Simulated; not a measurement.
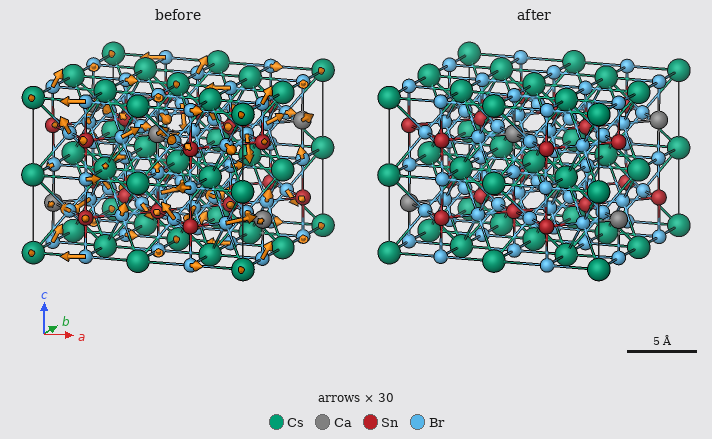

The structure of a defect cell of composition Cs8Ca2Sn6Br24 before (left) and after (right) a relaxation, at one scale. The orange arrows give the displacements, magnified 30 times.

Style: ball-and-stick. Shown: the conventional cell (2 times the calculation's cell), slightly off an axis. Lengths and directions refer to the drawn axes.

Theory: DFT, PBEsol, PAW, plane waves.

Input file:
```yaml
crystal:
  lattice:
    - [11.500000, 0.000000, 0.000000]
    - [0.000000, 11.500000, 0.000000]
    - [0.000000, 0.000000, 11.500000]
  atoms:
    - { symbol: Cs, position: [0.000302, 0.996235, 0.000332] }
    - { symbol: Cs, position: [0.999528, 0.001758, 0.500474] }
    - { symbol: Cs, position: [0.999794, 0.501409, 0.997346] }
    - { symbol: Cs, position: [0.999132, 0.500341, 0.497509] }
    - { symbol: Cs, position: [0.499237, 0.001508, 0.999195] }
    - { symbol: Cs, position: [0.498232, 0.001386, 0.499686] }
    - { symbol: Cs, position: [0.499548, 0.497843, 0.999144] }
    - { symbol: Cs, position: [0.501031, 0.502424, 0.500160] }
    - { symbol: Ca, position: [0.251505, 0.248963, 0.251282] }
    - { symbol: Ca, position: [0.746728, 0.749471, 0.748941] }
    - { symbol: Sn, position: [0.248650, 0.250075, 0.750320] }
    - { symbol: Sn, position: [0.251455, 0.752140, 0.250228] }
    - { symbol: Sn, position: [0.252973, 0.751772, 0.749960] }
    - { symbol: Sn, position: [0.750797, 0.248865, 0.250363] }
    - { symbol: Sn, position: [0.752041, 0.250404, 0.748088] }
    - { symbol: Sn, position: [0.751850, 0.751340, 0.250601] }
    - { symbol: Br, position: [0.247709, 0.251032, 0.998906] }
    - { symbol: Br, position: [0.253606, 0.247757, 0.497089] }
    - { symbol: Br, position: [0.251154, 0.751437, 0.000474] }
    - { symbol: Br, position: [0.251752, 0.748563, 0.500113] }
    - { symbol: Br, position: [0.752319, 0.249201, 0.999493] }
    - { symbol: Br, position: [0.749314, 0.250478, 0.500340] }
    - { symbol: Br, position: [0.751694, 0.748469, 0.998625] }
    - { symbol: Br, position: [0.748258, 0.749063, 0.500154] }
    - { symbol: Br, position: [0.996372, 0.250174, 0.249681] }
    - { symbol: Br, position: [0.001025, 0.251639, 0.752211] }
    - { symbol: Br, position: [0.999614, 0.748992, 0.253820] }
    - { symbol: Br, position: [0.996993, 0.753107, 0.750347] }
    - { symbol: Br, position: [0.502773, 0.252601, 0.250455] }
    - { symbol: Br, position: [0.498005, 0.251088, 0.748088] }
    - { symbol: Br, position: [0.500051, 0.747753, 0.248707] }
    - { symbol: Br, position: [0.499382, 0.750463, 0.749153] }
    - { symbol: Br, position: [0.248710, 0.998372, 0.250059] }
    - { symbol: Br, position: [0.251498, 0.001832, 0.750730] }
    - { symbol: Br, position: [0.249289, 0.497620, 0.250970] }
    - { symbol: Br, position: [0.252801, 0.503136, 0.753275] }
    - { symbol: Br, position: [0.751934, 0.002226, 0.249379] }
    - { symbol: Br, position: [0.745773, 0.999499, 0.749744] }
    - { symbol: Br, position: [0.750401, 0.499967, 0.250091] }
    - { symbol: Br, position: [0.751575, 0.500661, 0.749578] }
  symmetry: { detect: false }
kpoints:
  mp_grid: { grid: [1, 1, 1], shift: [0.25, 0.25, 0.25] }
hamiltonian:
  xc: pbesol
scf:
  occupations: { method: fermi_dirac, width: 0.01 }
relax:
  f_tol: 0.03
  max_steps: 80
  escape_saddle: false
  adjacent_minimum: "off"
output:
  forces: true
  eigenvalues: true
  populations: true
```

Run as
```bash
dft run in.yaml --threads 7 --pin off --max-ram 13300MiB --runs-dir r --events-out ev --progress --plain
```

**What changed between the two?**

Br25 moves most: 0.080 Å along [3 2 1]. By element the largest moves are Br 0.080 Å, Ca 0.039 Å, Sn 0.028 Å, Cs 0.020 Å. The lattice vectors keep their values. Near-neighbour distances that change, for instance: Ca9–Br25 2.934 → 2.844 Å, Sn14–Br25 2.824 → 2.903 Å, Sn12–Br33 2.832 → 2.904 Å, Cs4–Br27 4.004 → 4.069 Å. Among the angles between lasting bonds that change: Br19–Sn13–Br36 89.2° → 91.7°, Sn12–Br19–Sn13 179.5° → 177.3°, Br27–Sn16–Br37 90.5° → 88.4°. After 2 geometry steps the energy has fallen by 0.104 eV per cell of the calculation. The largest force component goes from 0.55 to 0.028 eV/Å.

Time and hardware: the PBEsol relaxation behind this (40 atoms in its input) took 28 s (wall time) on 7 threads of Arm Neoverse V2. The host was shared, so the time is rough. The program was a development build.
